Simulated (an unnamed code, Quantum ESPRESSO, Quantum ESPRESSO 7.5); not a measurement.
# Au(111), 4 layers, one monolayer of Cl on fcc sites: capacitance across a vacuum gap

How does the Fermi level of Au(111), 4 layers, one monolayer of Cl on fcc sites move as charge is added against a counter-electrode?

Method: plane-wave DFT, PBE, GBRV ultrasoft pseudopotentials (geometry by the unnamed code with PAW datasets; geometry under PBE), in Quantum ESPRESSO 7.5.

## Step 1: Set-up

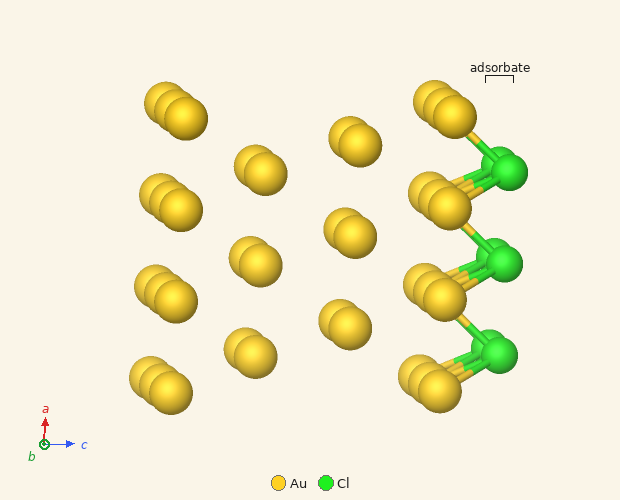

The starting structure, seen from the side, with the c axis across the page (gold yellow, chlorine green). 3×2×1 cells are drawn. Bonds to atoms that aren't drawn are left out. Some periodic images of atoms are drawn too.

The cell holds 5 atoms: 4 Au and 1 Cl. Cell: a = 2.885 Å, b = 2.885 Å, c = 25.067 Å, α = 90.0°, β = 90.0°, γ = 60.0°. It derives from Au. Vacuum lies along c.

This run has no spin polarisation although its electron count is odd. A spin-polarised state was not tried and may lie lower.

## Step 2: Geometry from the unnamed code

The geometry comes first, from a plane-wave PAW code, so that the later runs on this slab share one structure.

Contents of input.yaml:

```yaml
crystal:
  lattice:
    - [2.8849956672, 0.0, 0.0]
    - [1.4424978336, 2.4984795376, 0.0]
    - [0.0, 0.0, 25.0667672949]
  atoms:
    - { symbol: Au, position: [0.0, 0.0, 0.3111689636] }
    - { symbol: Au, position: [0.3333333333, 0.3333333333, 0.4051415557] }
    - { symbol: Au, position: [0.6666666667, 0.6666666667, 0.4991141478] }
    - { symbol: Au, position: [0.0, 0.0, 0.5930867399] }
    - { symbol: Cl, position: [0.3333333333, 0.3333333333, 0.6609056166] }
kpoints:
  mp_grid: { grid: [12, 12, 1] }
hamiltonian:
  xc: pbe
scf:
  occupations: { method: fermi_dirac, width: 0.1 }
  convergence: { dr2_threshold: 1.0e-08 }
efield:
  axis: 3
  dipole_correction: true
  ramp_position: 0.97
  ramp_width: 0.04
relax:
  f_tol: 0.01
  constraints: [{ sites: [0, 1] }]
output:
  write_potential: true
  write_density: true
  volumetric_format: npy
```

Command:

```console
> dft run input.yaml --threads 4 --pin off --max-ram 8192MiB --backend cpu --events-out ev --progress --plain --runs-dir out
```

Numbers of over 12 decimals in the logs are rounded to 6 here.

What it wrote:

```text
Engine: dft, aarch64-unknown-linux-gnu
Pseudopotentials: kind: paw
Pseudopotential: Au, paw, valence charge 19, recommended cutoff 420 eV (normal), Au.paw
Pseudopotential: Cl, paw, valence charge 7, recommended cutoff 420 eV (normal), Cl.paw
Functional definition: PBE
  parameter kappa = 0.804
  parameter beta = 0.066725
  exchange = pbe_x(kappa = kappa, mu = beta*pi^2/3)
  correlation = pbe_c(beta = beta)
Crystal: 5 atoms, lattice volume = 180.684 Å³
Basis set: ecut = 420 eV, 3551 PW (Γ), exchange–correlation on 40×40×360 points (8 copies of the dense FFT grid, shifted against one another)
Bands: 50, of which v1, the nominal top of the filled ones, is band 42 counted from 1 (41 counted from 0)
Symmetry: 6 space group operations
Space group: P3m1 (ITA 156), of the structure as read, at distance tolerance 5.7e-5 Å
k-points: 19 of 144 (time reversal used)
Non-local potential: Au, projectors of the file, l = 0: 3, l = 1: 2, l = 2: 2, l = 3: 1
Non-local potential: Cl, projectors of the file, l = 0: 2, l = 1: 2, l = 2: 2
PAW form: soft (Blöchl's): semilocal exchange-correlation on the pseudo side does not see the compensation charge
PAW one-centre angular grid: Au, 590 points (default); XC on 64 Gauss nodes
PAW one-centre angular grid: Cl, 110 points (default); XC on 64 Gauss nodes
Initial density: superposition of atomic densities (neutral atoms: chi_scale 0, normalization atom), corrected by the library's trained network
Initial wavefunctions: pseudopotential atomic-orbital guess
Functional: x = pbe(κ = 0.804, μ = 0.219515), c = pbe(β = 0.066725)
SCF iter   1: F=—  HF=-53674.746310 eV  |F-HF|=—  |Δ(HF+E_count)|=         —  Δρ=8.84e-3  dr2=3.09e0  ethr=1.77e-3  p=-0.037 e·Å  D=-3.73e-2 V/Å  ΔV_dip=0.94 eV  dr2_dipole=1.86e0  V_vac-E_F(+/−)=5.52/4.58 eV  ⟨swp⟩=10.6  Hψ=4649  notcnv=0  defer=16
efield: sawtooth ramp at fractional position 0.9700 (set: `efield.ramp_position`, or a place that a band, a saddle search or an elastic batch's reference lends), width 0.0400; the density the first Hamiltonian is built on has a dipole p = -0.037 e·Å; the dipole correction subtracts the counter field D = -3.73e-2 V/Å, which shifts the + side's vacuum level by +0.94 eV against the − side's; the planar-averaged density in the ramp window peaks in size at 2.0e-5 e/Å³
preconditioner: auto → LDOS  [metal: Δε(μ)=0.008 eV  Ē_g=9.967 eV  σ=0.100 eV  W_gap=0.02  n_scr=18 (ndim 8)  ℏωp=19.7 eV  f_vac=0.525  D(μ)=2.41/eV (n_scr^D=12)  β→1.0]
SCF iter   2: F=—  HF=-53674.687948 eV  |F-HF|=—  |Δ(HF+E_count)|=   5.84e-2  Δρ=3.57e-3  dr2=1.02e-1  ethr=1.77e-3  p=-0.000 e·Å  D=-4.23e-4 V/Å  ΔV_dip=0.01 eV  dr2_dipole=4.83e-2  V_vac-E_F(+/−)=5.41/5.40 eV  ⟨swp⟩=1.7  Hψ=1151  notcnv=0  defer=33
SCF iter   3: F=—  HF=-53674.679138 eV  |F-HF|=—  |Δ(HF+E_count)|=   8.81e-3  Δρ=1.51e-3  dr2=1.30e-2  ethr=1.22e-4  p=-0.013 e·Å  D=-1.35e-2 V/Å  ΔV_dip=0.34 eV  dr2_dipole=1.60e-3  V_vac-E_F(+/−)=5.49/5.15 eV  ⟨swp⟩=2.1  Hψ=1377  notcnv=0  defer=34
SCF iter   4: F=—  HF=-53674.677676 eV  |F-HF|=—  |Δ(HF+E_count)|=   1.46e-3  Δρ=8.05e-4  dr2=3.55e-3  ethr=1.57e-5  p=-0.011 e·Å  D=-1.09e-2 V/Å  ΔV_dip=0.27 eV  dr2_dipole=1.28e-5  V_vac-E_F(+/−)=5.48/5.20 eV  ⟨swp⟩=2.1  Hψ=1377  notcnv=0  defer=34
SCF iter   5: F=—  HF=-53674.677309 eV  |F-HF|=—  |Δ(HF+E_count)|=   3.67e-4  Δρ=3.21e-4  dr2=4.68e-4  ethr=4.28e-6  p=-0.012 e·Å  D=-1.16e-2 V/Å  ΔV_dip=0.29 eV  dr2_dipole=5.82e-6  V_vac-E_F(+/−)=5.48/5.19 eV  ⟨swp⟩=2.0  Hψ=1310  notcnv=0  defer=34
SCF iter   6: F=—  HF=-53674.677253 eV  |F-HF|=—  |Δ(HF+E_count)|=   5.65e-5  Δρ=8.53e-5  dr2=4.72e-5  ethr=5.63e-7  p=-0.012 e·Å  D=-1.16e-2 V/Å  ΔV_dip=0.29 eV  dr2_dipole=9.62e-8  V_vac-E_F(+/−)=5.48/5.19 eV  ⟨swp⟩=2.0  Hψ=1384  notcnv=0  defer=34
SCF iter   7: F=—  HF=-53674.677246 eV  |F-HF|=—  |Δ(HF+E_count)|=   6.69e-6  Δρ=2.64e-5  dr2=5.10e-6  ethr=5.68e-8  p=-0.011 e·Å  D=-1.15e-2 V/Å  ΔV_dip=0.29 eV  dr2_dipole=1.98e-7  V_vac-E_F(+/−)=5.47/5.19 eV  ⟨swp⟩=2.6  Hψ=1563  notcnv=0  defer=34
SCF iter   8: F=—  HF=-53674.677341 eV  |F-HF|=—  |Δ(HF+E_count)|=   9.49e-5  Δρ=7.27e-6  dr2=5.12e-7  ethr=6.15e-9  p=-0.011 e·Å  D=-1.15e-2 V/Å  ΔV_dip=0.29 eV  dr2_dipole=4.12e-8  V_vac-E_F(+/−)=5.47/5.19 eV  ⟨swp⟩=2.2  Hψ=1396  notcnv=0  defer=34
SCF iter   9: F=—  HF=-53674.677341 eV  |F-HF|=—  |Δ(HF+E_count)|=   9.64e-9  Δρ=2.93e-6  dr2=3.17e-8  ethr=6.17e-10  p=-0.011 e·Å  D=-1.15e-2 V/Å  ΔV_dip=0.29 eV  dr2_dipole=2.09e-10  V_vac-E_F(+/−)=5.47/5.19 eV  ⟨swp⟩=2.1  Hψ=1366  notcnv=0  defer=34
SCF iter  10: F=-53674.677341 eV  HF=-53674.677341 eV  |F-HF|=5.05e-8  |Δ(HF+E_count)|=   1.00e-7  Δρ=9.10e-7  dr2=2.60e-9  ethr=1.20e-11  p=-0.011 e·Å  D=-1.15e-2 V/Å  ΔV_dip=0.29 eV  dr2_dipole=2.72e-10  V_vac-E_F(+/−)=5.47/5.19 eV  ⟨swp⟩=10.3  Hψ=6848  notcnv=0
SCF 1 converged in 10 iterations: F = -53674.677341 eV  dr2 = 2.60e-9
  greatest PAW one-centre occupation: 1.000 electrons in one spin orbital (limit 2), on the Au atom at site 2 (counted from 0), in its partial waves of l = 0
relax step   1: F+E_penalty+E_count = -53674.67734112 eV  Δ(F+E_penalty+E_count) = +0.000e0 eV  max|allowed force component| = 4.550e0 eV/Å  Δτ_max = 0.0000 Å  (10 SCF iters, accepted)
Initial density: handed on by an earlier stage of this run
Initial wavefunctions: those handed on with the density
iter 1 solved again at ethr=1.85e-3 eV; its pass at ethr=3.10e-3 eV (dr2=1.54e0 eV) is discarded
SCF iter   1: F=—  HF=-53675.442410 eV  |F-HF|=—  |Δ(HF+E_count)|=         —  Δρ=6.85e-3  dr2=1.53e0  ethr=1.85e-3  p=-0.011 e·Å  D=-1.15e-2 V/Å  ΔV_dip=0.29 eV  dr2_dipole=8.29e-1  V_vac-E_F(+/−)=5.61/5.32 eV  ⟨swp⟩=1.0  Hψ=3365  notcnv=0  defer=35
efield: sawtooth ramp at fractional position 0.9700 (set: `efield.ramp_position`, or a place that a band, a saddle search or an elastic batch's reference lends), width 0.0400; the density the first Hamiltonian is built on has a dipole p = -0.011 e·Å; the dipole correction subtracts the counter field D = -1.15e-2 V/Å, which shifts the + side's vacuum level by +0.29 eV against the − side's; the planar-averaged density in the ramp window peaks in size at 5.3e-6 e/Å³
preconditioner: auto → LDOS  [metal: Δε(μ)=0.167 eV  Ē_g=9.770 eV  σ=0.100 eV  W_gap=0.39  n_scr=18 (ndim 8)  ℏωp=19.7 eV  f_vac=0.517  D(μ)=1.93/eV (n_scr^D=10)  β→1.0]
SCF iter   2: F=—  HF=-53675.418368 eV  |F-HF|=—  |Δ(HF+E_count)|=   2.40e-2  Δρ=3.60e-3  dr2=1.94e-1  ethr=1.84e-3  p=-0.042 e·Å  D=-4.23e-2 V/Å  ΔV_dip=1.06 eV  dr2_dipole=1.07e-1  V_vac-E_F(+/−)=6.16/5.10 eV  ⟨swp⟩=2.4  Hψ=1182  notcnv=0  defer=35
[...]
SCF iter   5: F=—  HF=-53675.634411 eV  |F-HF|=—  |Δ(HF+E_count)|=   8.60e-7  Δρ=5.12e-5  dr2=3.07e-5  ethr=1.85e-7  p=-0.039 e·Å  D=-3.93e-2 V/Å  ΔV_dip=0.98 eV  dr2_dipole=1.16e-8  V_vac-E_F(+/−)=6.15/5.17 eV  ⟨swp⟩=1.7  Hψ=1140  notcnv=0  defer=36
SCF iter   6: F=—  HF=-53675.634414 eV  |F-HF|=—  |Δ(HF+E_count)|=   2.67e-6  Δρ=1.80e-5  dr2=3.43e-6  ethr=3.69e-8  p=-0.039 e·Å  D=-3.92e-2 V/Å  ΔV_dip=0.98 eV  dr2_dipole=7.65e-8  V_vac-E_F(+/−)=6.15/5.17 eV  ⟨swp⟩=1.5  Hψ=985  notcnv=0  defer=36
SCF iter   7: F=—  HF=-53675.634472 eV  |F-HF|=—  |Δ(HF+E_count)|=   5.77e-5  Δρ=4.97e-6  dr2=5.32e-8  ethr=4.13e-9  p=-0.039 e·Å  D=-3.92e-2 V/Å  ΔV_dip=0.98 eV  dr2_dipole=3.00e-9  V_vac-E_F(+/−)=6.15/5.17 eV  ⟨swp⟩=2.2  Hψ=1333  notcnv=0  defer=36
SCF iter   8: F=—  HF=-53675.634472 eV  |F-HF|=—  |Δ(HF+E_count)|=   1.42e-7  Δρ=1.54e-6  dr2=2.16e-8  ethr=1.20e-11  p=-0.039 e·Å  D=-3.92e-2 V/Å  ΔV_dip=0.98 eV  dr2_dipole=2.15e-9  V_vac-E_F(+/−)=6.15/5.17 eV  ⟨swp⟩=10.7  Hψ=7044  notcnv=0
SCF iter   9: F=-53675.634472 eV  HF=-53675.634472 eV  |F-HF|=1.83e-9  |Δ(HF+E_count)|=   4.95e-9  Δρ=6.06e-7  dr2=1.71e-9  ethr=1.20e-11  p=-0.039 e·Å  D=-3.92e-2 V/Å  ΔV_dip=0.98 eV  dr2_dipole=4.72e-10  V_vac-E_F(+/−)=6.15/5.17 eV  ⟨swp⟩=9.5  Hψ=6299  notcnv=0
SCF 3 converged in 9 iterations: F = -53675.634472 eV  dr2 = 1.71e-9
relax step   3: F+E_penalty+E_count = -53675.63447185 eV  Δ(F+E_penalty+E_count) = -2.323e-1 eV  max|allowed force component| = 7.826e-1 eV/Å  Δτ_max = 0.1947 Å  (9 SCF iters, accepted)
[...]
relax step   4: F+E_penalty+E_count = -53675.73666269 eV  Δ(F+E_penalty+E_count) = -1.022e-1 eV  max|allowed force component| = 3.535e-1 eV/Å  Δτ_max = 0.1948 Å  (9 SCF iters, accepted)
[...]
relax step   5: F+E_penalty+E_count = -53675.78780328 eV  Δ(F+E_penalty+E_count) = -5.114e-2 eV  max|allowed force component| = 1.690e-1 eV/Å  Δτ_max = 0.2000 Å  (9 SCF iters, accepted)
[...]
relax step   6: F+E_penalty+E_count = -53675.80537683 eV  Δ(F+E_penalty+E_count) = -1.757e-2 eV  max|allowed force component| = 2.299e-2 eV/Å  Δτ_max = 0.2000 Å  (9 SCF iters, accepted)
SCF iter   1: F=—  HF=-53675.805694 eV  |F-HF|=—  |Δ(HF+E_count)|=         —  Δρ=5.24e-4  dr2=4.77e-4  ethr=8.51e-6  p=-0.058 e·Å  D=-5.79e-2 V/Å  ΔV_dip=1.45 eV  dr2_dipole=5.80e-5  V_vac-E_F(+/−)=6.66/5.21 eV  ⟨swp⟩=3.3  Hψ=2077  notcnv=0  defer=34
efield: sawtooth ramp at fractional position 0.9700 (set: `efield.ramp_position`, or a place that a band, a saddle search or an elastic batch's reference lends), width 0.0400; the density the first Hamiltonian is built on has a dipole p = -0.058 e·Å; the dipole correction subtracts the counter field D = -5.79e-2 V/Å, which shifts the + side's vacuum level by +1.45 eV against the − side's; the planar-averaged density in the ramp window peaks in size at 1.6e-5 e/Å³
preconditioner: auto → LDOS  [metal: Δε(μ)=0.147 eV  Ē_g=9.362 eV  σ=0.100 eV  W_gap=0.34  n_scr=18 (ndim 8)  ℏωp=19.7 eV  f_vac=0.485  D(μ)=2.07/eV (n_scr^D=10)  β→1.0]
SCF iter   2: F=—  HF=-53675.805701 eV  |F-HF|=—  |Δ(HF+E_count)|=   6.72e-6  Δρ=3.35e-4  dr2=5.32e-4  ethr=5.75e-7  p=-0.059 e·Å  D=-5.91e-2 V/Å  ΔV_dip=1.48 eV  dr2_dipole=2.59e-6  V_vac-E_F(+/−)=6.68/5.20 eV  ⟨swp⟩=2.9  Hψ=1927  notcnv=0  defer=34
SCF iter   3: F=—  HF=-53675.805587 eV  |F-HF|=—  |Δ(HF+E_count)|=   1.14e-4  Δρ=1.14e-4  dr2=7.09e-5  ethr=5.75e-7  p=-0.058 e·Å  D=-5.84e-2 V/Å  ΔV_dip=1.46 eV  dr2_dipole=1.35e-6  V_vac-E_F(+/−)=6.67/5.21 eV  ⟨swp⟩=2.0  Hψ=1476  notcnv=0  defer=34
SCF iter   4: F=—  HF=-53675.805566 eV  |F-HF|=—  |Δ(HF+E_count)|=   2.06e-5  Δρ=2.35e-5  dr2=2.08e-6  ethr=8.54e-8  p=-0.058 e·Å  D=-5.85e-2 V/Å  ΔV_dip=1.47 eV  dr2_dipole=2.56e-7  V_vac-E_F(+/−)=6.67/5.21 eV  ⟨swp⟩=2.4  Hψ=1439  notcnv=0  defer=34
SCF iter   5: F=—  HF=-53675.805638 eV  |F-HF|=—  |Δ(HF+E_count)|=   7.18e-5  Δρ=5.35e-6  dr2=8.92e-8  ethr=2.50e-9  p=-0.058 e·Å  D=-5.85e-2 V/Å  ΔV_dip=1.47 eV  dr2_dipole=6.32e-10  V_vac-E_F(+/−)=6.67/5.21 eV  ⟨swp⟩=3.0  Hψ=1788  notcnv=0  defer=34
SCF iter   6: F=—  HF=-53675.805638 eV  |F-HF|=—  |Δ(HF+E_count)|=   2.76e-8  Δρ=1.93e-6  dr2=1.21e-8  ethr=1.07e-10  p=-0.058 e·Å  D=-5.85e-2 V/Å  ΔV_dip=1.47 eV  dr2_dipole=1.59e-9  V_vac-E_F(+/−)=6.67/5.21 eV  ⟨swp⟩=2.5  Hψ=1577  notcnv=0  defer=34
SCF iter   7: F=-53675.805638 eV  HF=-53675.805638 eV  |F-HF|=2.75e-9  |Δ(HF+E_count)|=   8.90e-9  Δρ=5.60e-7  dr2=1.18e-9  ethr=1.20e-11  p=-0.058 e·Å  D=-5.85e-2 V/Å  ΔV_dip=1.47 eV  dr2_dipole=9.88e-11  V_vac-E_F(+/−)=6.67/5.21 eV  ⟨swp⟩=9.6  Hψ=6342  notcnv=0
SCF 7 converged in 7 iterations: F = -53675.805638 eV  dr2 = 1.18e-9
relax step   7: F+E_penalty+E_count = -53675.80563806 eV  Δ(F+E_penalty+E_count) = -2.612e-4 eV  max|allowed force component| = 8.833e-4 eV/Å  Δτ_max = 0.0234 Å  (7 SCF iters, accepted)
NSCF: frozen V_eff on 19 k-points
the band table was solved once a step of the walk had ended and its energy, with any forces and stress, was formed, with the checks that follow a solve (5156 applications of the Hamiltonian). They found nothing against the state; the energy, forces and stress were not computed again (output.eigenvalues in the input reference)
SCF converged after 7 iterations
Free energy (F): -53675.805638 eV
Harris-Foulkes:  -53675.805638 eV  (|F-HF|=2.75e-9)
Internal energy: -53675.738600 eV  (E = F + TS)
E sigma→0 (E₀):  -53675.772119 eV
Entropy (-TS):   -0.067038 eV (-13.408 meV/atom)
Fermi energy:    5.228858 eV
Dipole field:    D = -0.058518 V/Å  (p = -0.058431 e·Å, saw-weighted, corrected)
Work function:   Φ+ = 6.6719 eV   Φ− = 5.2051 eV
Levels:          The Fermi level and band energies are counted from a zero that moves with the ramp; work functions are not
--- Per-component energies (eV) ---
  E_band       = -1980.479200
  E_kinetic    = 2577.907569
  E_local      = -124570.895920  (includes V_loc(G=0)·N_el)
  E_nonlocal   = 326.987891
  E_hartree    = 61175.251740
  E_xc         = -1016.633313
  E_vxc        = -1219.487040  (∫ρ·V_xc dr)
  E_paw        = -39486.427002  (= ΣΔE_a)
  E_vpaw       = -1443.755048  (= ΣTr[D̂ρ^β])
  E_aug_tail   = 0.005909  (compensation charges beyond the density's cutoff)
  E_efield     = 0.001710  (sawtooth field / dipole correction)
  E_vefield    = -1.745258  (∫n·V_field dr)
  E_ewald      = 47318.062816
  E_smearing   = -0.067038  (= −TS)
  E_closure    = 0.000000  (closes the sum)
  Σ components = -53675.805638   (vs F -53675.805638, Δ=0.00e0)
--- Forces (eV/Å), atoms counted from 1 ---
  atom   1  Au    -0.00000000     0.00000000    -0.53130148
  atom   2  Au     0.00000000     0.00000000     0.52968004
  atom   3  Au     0.00000000     0.00000000     0.00011042
  atom   4  Au     0.00000000    -0.00000000     0.00061208
  atom   5  Cl    -0.00000000     0.00000000     0.00088333
  max |Σ_I F_I| component: 1.56e-5 eV/Å
--- Band table (eV; the first three rows and the last of 19) ---
  k-point 0: bands = [... 38 lower, 2.9457, 3.2171, 3.2171, 4.5715, 6.1506, 6.1506, 6.9738, 10.0449, ... 4 higher]
  k-point 1: bands = [... 38 lower, 2.9406, 3.2229, 3.3867, 5.0025, 5.6221, 6.0434, 7.2609, 10.1980, ... 4 higher]
  k-point 2: bands = [... 38 lower, 2.9212, 3.2350, 3.8857, 4.3791, 5.7425, 5.7686, 8.0048, 10.6590, ... 4 higher]
  k-point 18: bands = [... 38 lower, 3.2096, 4.1295, 8.1996, 8.2238, 8.2542, 8.8319, 10.1128, 10.2488, ... 4 higher]
--- Relaxed structure (7 steps of the walk, 7 accepted, 0 SCFs on fresh bases) ---
  F+E_penalty+E_count = -53675.80563806 eV   max|allowed force component| = 8.833e-4 eV/Å
  atoms:
    - { symbol: Au, position: [-1.4802973661453342e-17, -1.4802973661453342e-17, 0.311169] }
    - { symbol: Au, position: [0.333333, 0.333333, 0.405142] }
    - { symbol: Au, position: [0.666667, 0.666667, 0.502936] }
    - { symbol: Au, position: [-3.293928696517451e-18, -1.480297366145334e-17, 0.600245] }
    - { symbol: Cl, position: [0.333333, 0.333333, 0.701075] }
```

Elapsed: 24 s, on 4 threads of Arm Neoverse V2, shared host; peak memory 0.53 GiB; 91 s of CPU time.

Step by step:

| step | energy less that of the first step (eV) | largest force component (eV/Å) |
| --- | --- | --- |
| 1 | 0.0000 | 4.5497 |
| 2 | -0.7249 | 1.8162 |
| 3 | -0.9571 | 0.7826 |
| 4 | -1.0593 | 0.3535 |
| 5 | -1.1105 | 0.1690 |
| 6 | -1.1280 | 0.0230 |
| 7 | -1.1283 | 0.0009 |

Forces are held to the 6 operations that the run works with; a distortion that breaks them can't arise in this run.

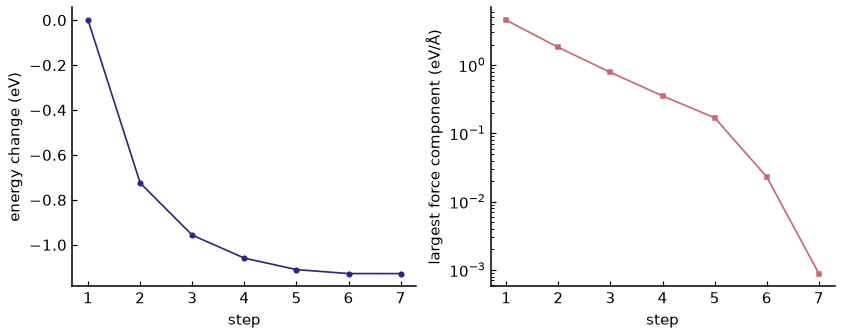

Energy and largest force along the relaxation.

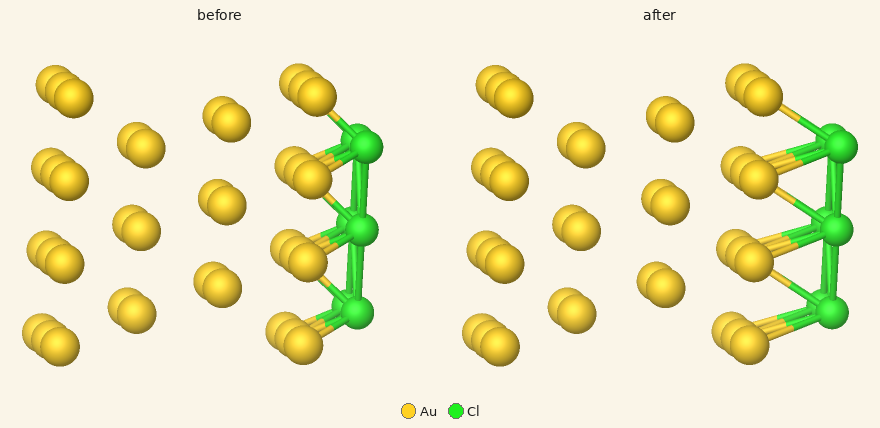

Before and after, at one scale. Bonds to atoms that aren't drawn are left out.

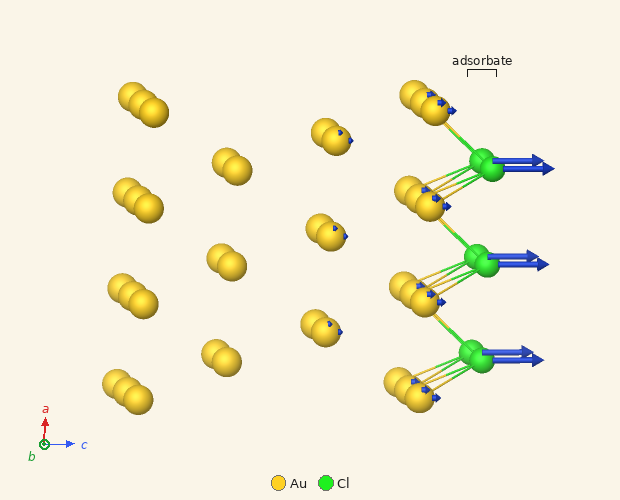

Displacements in the relaxation, exaggerated; the longest in the cell stands for 1.01 Å. Bonds to atoms that aren't drawn are left out. 3×2×1 cells are drawn. Some periodic images of atoms are drawn too.

The atoms that moved most (Å):

| atom | dx | dy | dz | length |
| --- | --- | --- | --- | --- |
| Cl5 | 0.000 | 0.000 | 1.007 | 1.007 |
| Au4 | 0.000 | 0.000 | 0.179 | 0.179 |
| Au3 | 0.000 | 0.000 | 0.096 | 0.096 |

Final coordinates:

```xyz
5
Lattice="2.8850 0.0000 0.0000 1.4425 2.4985 0.0000 0.0000 0.0000 25.0668" Properties=species:S:1:pos:R:3
Au    0.0000    0.0000    7.8000
Au    1.4425    0.8328   10.1556
Au    2.8850    1.6657   12.6070
Au    0.0000    0.0000   15.0462
Cl    1.4425    0.8328   17.5737
```

The relaxation lowers the energy by 226 meV an atom. Held were the atoms numbered 1 and 2; the forces quoted are those on the free ones.

This step gave:

```
free energy                     : -53675.8056 eV
energy at zero smearing         : -53675.7721 eV
smearing term TS                : 0.06704 eV
Fermi energy                    : 5.229 eV
symmetry operations             : 6
work function of the upper face : 6.672 eV
work function of the lower face : 5.205 eV
dipole along the normal         : -0.05843 e·Å
```

[end of part 1 of 6]

[Logs are printed without paths, hosts, clocks, repeated set-up lines and the standing remarks that a program may print on its own settings, such as how far it seeks lower states.]

[Hosts, paths, dates, database ids (printed as entryN), source tags and the programs' standing remarks are cut or masked in the printed files.]

[Maps of the electrostatic potential energy from the unnamed code leave out the sawtooth potential of an applied field or a dipole correction, so their vacuum need not be flat; planar profiles and work functions include it.]
